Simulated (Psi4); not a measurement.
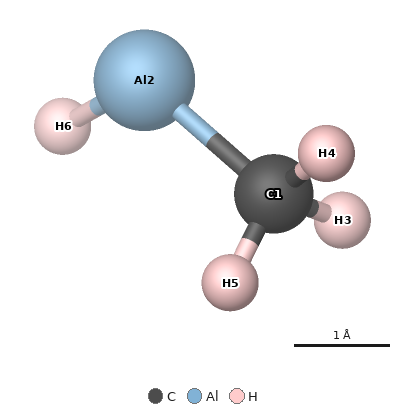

**Figure 1.** The input geometry (ball-and-stick view, seen at a tilt; atoms are numbered from 1 in the order of the input). Sticks mark near contacts. Bond lengths as drawn: Al–C 1.95 Å, Al–H 1.59 Å and C–H 1.09 to 1.10 Å.

# Run report: CH4Al, single-point calculation

CH4Al, multiplicity 2, computed with r2SCAN/def2-SVP, UKS, dispersion D4 (Psi4 1.11).

**The input (run.py)**
```python
import psi4

psi4.set_memory('1600 MB')
psi4.set_num_threads(1)
psi4.set_output_file('output.dat', False)

mol = psi4.geometry("""
0 2
C     -1.428400     0.967200    -0.792400
Al     0.409100     0.309500    -0.720900
H     -1.909200     0.659300    -1.727500
H     -2.050600     0.624100     0.036600
H     -1.438000     2.063000    -0.790400
H      1.416900     0.709200    -1.887700
units angstrom
symmetry c1
""")

psi4.set_options({
    'basis': 'def2-SVP',
    'reference': 'uks',
})

energy_value, wavefunction = psi4.energy('R2SCAN-D4', return_wfn=True)
print(f'total energy {energy_value:.8f} hartree = {energy_value * 27.211386:.5f} eV')
```

Hardware: 1 thread of Intel Xeon (Granite Rapids), 64 GiB of memory available, shared host.

Launched with:
```bash
python run.py
```

**Log**
```
Psi4 1.11 release

   => Loading Basis Set <=

    Name: DEF2-SVP
    Role: ORBITAL
    Keyword: BASIS

   => R2SCAN-D4(BJ,EEQ)ATM: Empirical Dispersion <=

        a1 =       0.515592
        a2 =       5.773429
       alp =      16.000000
        s6 =       1.000000
        s8 =       0.601875
        s9 =       1.000000
        ga =       3.000000
        gc =       2.000000
        wf =       6.000000

         ---------------------------------------------------------
                                   SCF
                              UKS Reference
                        1 Threads,   1525 MiB Core
         ---------------------------------------------------------

  ==> Geometry <==

    Molecular point group: c1
    Full point group: C1

    Geometry (in Angstrom), charge = 0, multiplicity = 2:

       Center              X                  Y                   Z               Mass
    ------------   -----------------  -----------------  -----------------  -----------------
         C           -1.193244554009     0.408191989243    -0.016748363598    12.000000000000
         AL           0.644255445991    -0.249508010757     0.054751636402    26.981538530000
         H           -1.674044554009     0.100291989243    -0.951848363598     1.007825032230
         H           -1.815444554009     0.065091989243     0.812251636402     1.007825032230
         H           -1.202844554009     1.503991989243    -0.014748363598     1.007825032230
         H            1.652055445991     0.150191989243    -1.112048363598     1.007825032230

  Running in c1 symmetry.

  Rotational constants: A =      3.41216  B =      0.38181  C =      0.36649 [cm^-1]
  Rotational constants: A = 102294.01154  B =  11446.47798  C =  10987.11487 [MHz]
  Nuclear repulsion =   44.595121356503832

  Charge       = 0
  Multiplicity = 2
  Electrons    = 23
  Nalpha       = 12
  Nbeta        = 11

  ==> Algorithm <==

  SCF Algorithm Type is DF.
  DIIS enabled.
  MOM disabled.
  Fractional occupation disabled.
  Guess Type is SAD.
  Energy threshold   = 1.00e-06
  Density threshold  = 1.00e-06
  Integral threshold = 1.00e-12

  ==> Primary Basis <==

  Basis Set: DEF2-SVP
    Blend: DEF2-SVP
    Number of shells: 26
    Number of basis functions: 52
    Number of Cartesian functions: 54
    Spherical Harmonics?: true
    Max angular momentum: 2

  ==> DFT Potential <==

   => LibXC <=

    Version 7.1.2

   => Composite Functional: R2SCAN-D4BJEEQATM <=

    r2SCAN Meta-GGA XC Functional  (0.1021/acs.jpclett.0c02405)

    Deriv               =              1
    GGA                 =           TRUE
    Meta                =           TRUE

    Exchange Hybrid     =          FALSE
    MP2 Hybrid          =          FALSE

   => Exchange Functionals <=

    1.0000   XC_MGGA_X_R2SCAN

   => Correlation Functionals <=

    1.0000   XC_MGGA_C_R2SCAN

   => LibXC Density Thresholds  <==

    XC_MGGA_C_R2SCAN:  1.00E-15
    XC_MGGA_X_R2SCAN:  1.00E-11

   => Molecular Quadrature <=

    Radial Scheme          =       TREUTLER
    Pruning Scheme         =           NONE
    Nuclear Scheme         =       TREUTLER

    Blocking Scheme        =         OCTREE
    BS radius alpha        =              1
    Pruning alpha          =              1
    Radial Points          =             75
    Spherical Points       =            302
    Total Points           =         130930
    Total Blocks           =           1034
    Max Points             =            256
    Max Functions          =             52
    Weights Tolerance      =       1.00E-15

   => Loading Basis Set <=

    Name: (DEF2-SVP AUX)
    Role: JKFIT
    Keyword: DF_BASIS_SCF

  ==> Integral Setup <==

  DFHelper Memory: AOs need 0.007 GiB; user supplied 0.678 GiB.
  SCF_SUBTYPE=INCORE selected. In-core MEM_DF algorithm will be used.
  Using in-core AOs.

  ==> MemDFJK: Density-Fitted J/K Matrices <==

    J tasked:                   Yes
    K tasked:                    No
    wK tasked:                   No
    Memory [MiB]:               693
    Algorithm:                 Core
    Schwarz Cutoff:           1E-12
    Mask sparsity (%):       0.0740
    Fitting Condition:        1E-10

   => Auxiliary Basis Set <=

  Basis Set: (DEF2-SVP AUX)
    Blend: DEF2-UNIVERSAL-JKFIT
    Number of shells: 87
    Number of basis functions: 275
    Number of Cartesian functions: 324
    Spherical Harmonics?: true
    Max angular momentum: 4

  Cached 100.0% of DFT collocation blocks in 0.440 [GiB].

  Minimum eigenvalue in the overlap matrix is 1.4469781528E-02.
  Reciprocal condition number of the overlap matrix is 2.7546537151E-03.
    Using symmetric orthogonalization.

  ==> Pre-Iterations <==

  SCF Guess: Superposition of Atomic Densities via on-the-fly atomic UHF (no occupation information).

   -------------------------
    Irrep   Nso     Nmo
   -------------------------
     A         52      52
   -------------------------
    Total      52      52
   -------------------------

  ==> Iterations <==

                           Total Energy        Delta E     RMS |[F,P]|

   @DF-UKS iter SAD:  -282.21925895393309   -2.82219e+02   0.00000e+00
   @DF-UKS iter   1:  -282.41712895177648   -1.97870e-01   1.42265e-02 ADIIS/DIIS
   @DF-UKS iter   2:  -281.92073697064444    4.96392e-01   1.95066e-02 ADIIS/DIIS
   @DF-UKS iter   3:  -282.71613834527562   -7.95401e-01   1.52049e-03 ADIIS/DIIS
   @DF-UKS iter   4:  -282.72303159982681   -6.89325e-03   4.32165e-04 ADIIS/DIIS
   @DF-UKS iter   5:  -282.72361297231816   -5.81372e-04   8.26524e-05 DIIS
   @DF-UKS iter   6:  -282.72363294010506   -1.99678e-05   2.53379e-05 DIIS
   @DF-UKS iter   7:  -282.72363466865903   -1.72855e-06   8.11070e-06 DIIS
   @DF-UKS iter   8:  -282.72363485460386   -1.85945e-07   2.63802e-06 DIIS
   @DF-UKS iter   9:  -282.72363487887060   -2.42667e-08   6.53345e-07 DIIS
  Energy and wave function converged.

  ==> Post-Iterations <==

   Electrons on quadrature grid:
      Nalpha   =   11.9999928386 ; deviation = -7.161e-06
      Nbeta    =   10.9999971504 ; deviation = -2.850e-06
      Ntotal   =   22.9999899890 ; deviation = -1.001e-05

   @Spin Contamination Metric:   1.667434129E-03
   @S^2 Expected:                7.500000000E-01
   @S^2 Observed:                7.516674341E-01
   @S   Expected:                5.000000000E-01
   @S   Observed:                5.000000000E-01

    Orbital Energies [Eh]
    ---------------------

    Alpha Occupied:

       1A    -55.750030     2A    -10.024648     3A     -4.065919
       4A     -2.611396     5A     -2.605994     6A     -2.601197
       7A     -0.642003     8A     -0.367841     9A     -0.364951
      10A     -0.357204    11A     -0.267011    12A     -0.165493

    Alpha Virtual:

      13A     -0.081366    14A      0.027318    15A      0.071319
      16A      0.109060    17A      0.133367    18A      0.135492
      19A      0.151825    20A      0.294002    21A      0.332405
      22A      0.356266    23A      0.364678    24A      0.375591
      25A      0.400167    26A      0.481380    27A      0.501859
      28A      0.587514    29A      0.588336    30A      0.681382
      31A      0.703648    32A      0.704226    33A      0.712595
      34A      0.817714    35A      0.879887    36A      1.218665
      37A      1.231014    38A      1.546240    39A      1.547493
      40A      1.573865    41A      1.781427    42A      1.792407
      43A      1.863157    44A      1.958356    45A      1.979199
      46A      2.062383    47A      2.295669    48A      2.459237
      49A      2.475830    50A      2.733735    51A      2.978091
      52A      2.983371

    Beta Occupied:

       1A    -55.747761     2A    -10.022775     3A     -4.063624
       4A     -2.609150     5A     -2.600318     6A     -2.598691
       7A     -0.638670     8A     -0.364693     9A     -0.363276
      10A     -0.340298    11A     -0.257206

    Beta Virtual:

      12A     -0.081828    13A     -0.051199    14A      0.045989
      15A      0.101252    16A      0.133108    17A      0.137985
      18A      0.143065    19A      0.167322    20A      0.326868
      21A      0.350718    22A      0.375150    23A      0.380502
      24A      0.417587    25A      0.454940    26A      0.501597
      27A      0.536009    28A      0.598712    29A      0.604026
      30A      0.697146    31A      0.711593    32A      0.711736
      33A      0.730444    34A      0.837577    35A      0.886658
      36A      1.226732    37A      1.234963    38A      1.547814
      39A      1.562171    40A      1.590637    41A      1.784769
      42A      1.796622    43A      1.870583    44A      1.964804
      45A      1.985696    46A      2.080878    47A      2.301816
      48A      2.463208    49A      2.481583    50A      2.736586
      51A      2.981877    52A      2.987159

    Final Occupation by Irrep:
              A
    DOCC [    11 ]
    SOCC [     1 ]
    NA   [    12 ]
    NB   [    11 ]

  @DF-UKS Final Energy:  -282.72363487887060

   => Energetics <=

    Nuclear Repulsion Energy =             44.5951213565038316
    One-Electron Energy =                -478.8422142970826485
    Two-Electron Energy =                 176.9964492845457471
    DFT Exchange-Correlation Energy =     -25.4723791264768273
    Empirical Dispersion Energy =          -0.0006120963607352
    VV10 Nonlocal Energy =                  0.0000000000000000
    Total Energy =                       -282.7236348788705982

  UHF NO Occupations:
  HONO-2 :   10  A 1.9998905
  HONO-1 :   11  A 1.9993184
  HONO-0 :   12  A 1.0000000
  LUNO+0 :   13  A 0.0006816
  LUNO+1 :   14  A 0.0001095
  LUNO+2 :   15  A 0.0000180
  LUNO+3 :   16  A 0.0000167

Computation Completed

Properties will be evaluated at   0.000000,   0.000000,   0.000000 [a0]

Properties computed using the SCF density matrix

 Multipole Moments:

 ------------------------------------------------------------------------------------
     Multipole            Electronic (a.u.)      Nuclear  (a.u.)        Total (a.u.)
 ------------------------------------------------------------------------------------

 L = 1.  Multiply by 2.5417464519 to convert [e a0] to [Debye]
 Dipole X            :          3.1747336           -3.4476631           -0.2729295
 Dipole Y            :         -1.9056820            1.9371880            0.0315060
 Dipole Z            :          1.3329621           -1.2379829            0.0949791
 Magnitude           :                                                    0.2906961

 ------------------------------------------------------------------------------------

	total time  =          7 seconds =       0.12 minutes
```

**Standard output**
```
total energy -282.72363488 hartree = -7693.30196 eV
```

**Key numbers**

- outcome: converged
- total energy: −282.723635 hartree
- dispersion energy: −0.000612 hartree
- basis functions: 52
- ⟨S²⟩: 0.752
- dipole moment: 0.74 D
- wall time: 8.1 s
- peak memory: 0.67 GiB
